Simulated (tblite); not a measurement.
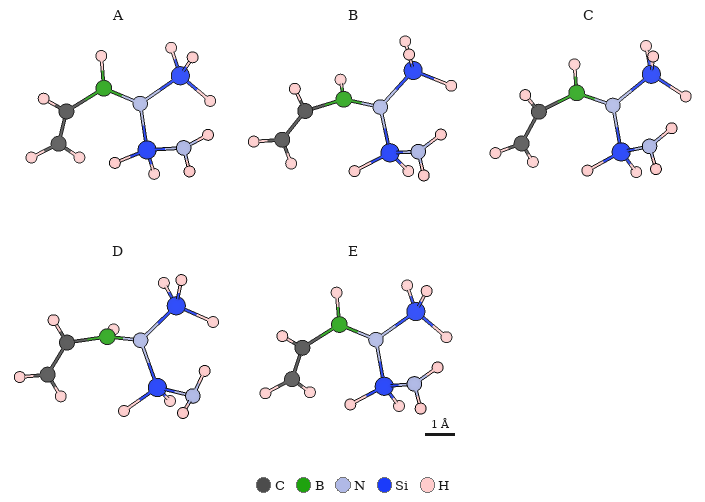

5 geometries from one relaxation of C2H11BN2Si2, in shuffled order. A ball-and-stick model, seen at a tilt.

Level of theory: GFN2-xTB geometry optimisation, gas phase (tblite). 

Order the frames from highest to lowest energy.

Answer. D, B, C, E, A. They are steps 0, 19, 49, 75, 168, at +1.061 eV, +0.284 eV, +0.106 eV, +0.019 eV relative to the last. The energy falls by 1.061 eV in 168 geometry steps. The atom that moves furthest after the best rigid fit is an H atom (1.91 Å). By element the largest moves are H 1.91 Å, B 0.65 Å, N 0.56 Å, C 0.53 Å, Si 0.45 Å. Among the contacts that change: B–N 1.520 → 1.409 Å, N–Si 1.779 → 1.723 Å, H–N 1.043 → 1.007 Å, H–Si 1.490 → 1.457 Å. Bond angles that change, for instance: B–N–Si 110.9° → 122.2°, H–C–H 124.0° → 115.6°, N–Si–N 114.6° → 106.7°. Among other motions, groups turn about B–C by about 55°.

Timing: the GFN2-xTB geometry optimisation behind this (18 atoms in its input) needed 5.5 s (wall time) on one thread of Intel Xeon at 2.5 GHz, with a peak memory of 0.18 GiB. The host was shared with other jobs.
